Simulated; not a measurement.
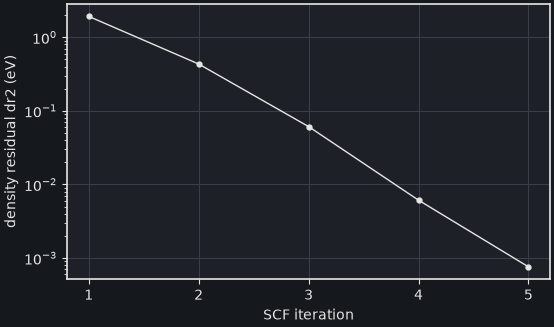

The plot shows the SCF iterations of a calculation: density residual dr2.

MgZn₃S₄ (8 atoms in the cell), run with an electronic-structure code.

```
crystal:
  lattice:
    - [3.6334566759, -5.1318237744, 0.0]
    - [3.6334566759, 5.1318237744, 0.0]
    - [0.0, 0.0, 3.6373876182]
  atoms:
    - { symbol: Mg, position: [0.0, 0.0, 0.0] }
    - { symbol: Zn, position: [0.0, 0.5, 0.5] }
    - { symbol: Zn, position: [0.5, 0.0, 0.5] }
    - { symbol: Zn, position: [0.5, 0.5, 0.0] }
    - { symbol: S, position: [0.7462167518, 0.2537832482, 0.0] }
    - { symbol: S, position: [0.7460499539, 0.7460499539, 0.5] }
    - { symbol: S, position: [0.2539500461, 0.2539500461, 0.5] }
    - { symbol: S, position: [0.2537832482, 0.7462167518, 0.0] }
basis:
  ecutwfc: "600 eV"
kpoints:
  mp_grid: { grid: [6, 6, 10] }
hamiltonian:
  xc: pbe
  pseudopotentials: { kind: paw_fr }
scf:
  occupations: { method: gaussian, width: 0.1 }
  mixing: { preconditioner: kerker_dos }
output:
  forces: true
  eigenvalues: true
  stress: true
magnetization:
  noncollinear: true
  spin_orbit: true
```

Command:
```bash
dft run input.yaml --threads 1 --pin off --max-ram 2560MiB --backend cpu --events-out ev --progress --plain --runs-dir out
```

**Was self-consistency reached?**

It was still iterating, at step 5, when the time limit ended it. The residual is still falling at the last step (down to 8 × 10⁻⁴).

Cost: the run behind this (8 atoms in its input) was stopped at its time limit after 62 s of wall time on one thread of Intel Xeon 6975P-C (Granite Rapids), with a peak memory of 1.9 GiB. The host was shared, so the time is rough. The program was a development build.
